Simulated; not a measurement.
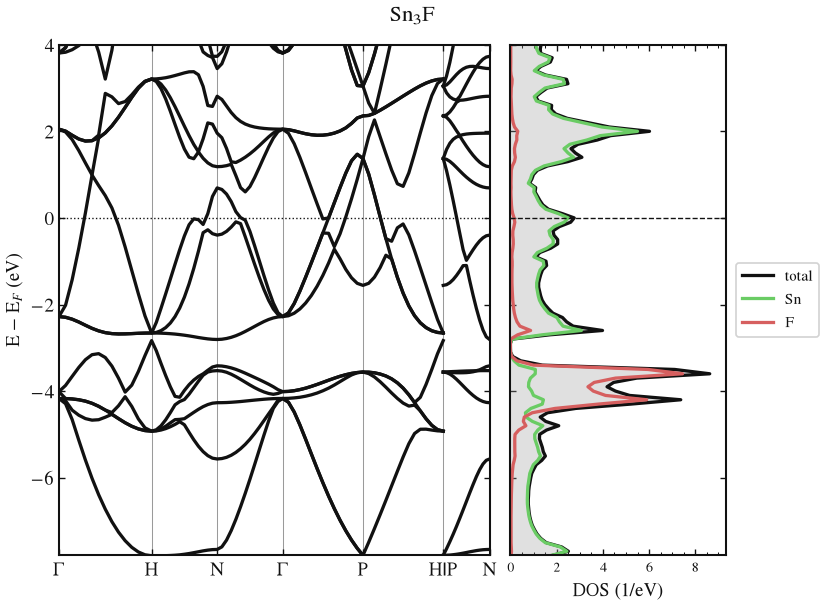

Band structure and density of states of Sn3F, space group Im-3m (No. 229), 4 atoms in the cell. Level of theory: DFT PBE, scalar-relativistic, plane waves, PAW, no spin polarisation, 12×12×12 k mesh, Gaussian smearing of 0.1 eV. Energies are counted from the Fermi level. The partial curves are projected on Löwdin-orthogonalised atomic shells.

A metal: bands cross the Fermi level along this path. Bands cross the Fermi level on every line of the path. At P the nearest levels lie 1.56 eV below and 1.37 eV above the Fermi level. The density of states at the Fermi level is about 2.3 per eV and cell (mean within 0.25 eV), or 0.57 per atom.

The structure is an invented one, so it need not be a known or stable phase. The electron count is odd and the run has no spin polarisation, so a magnetic state may lie lower.

Time and hardware: the PBE single point behind this (4 atoms in its input) needed 59 s on one thread of Arm Neoverse V1, with a peak memory of 0.53 GiB. The host was shared, so the time is rough. The program was a development build.
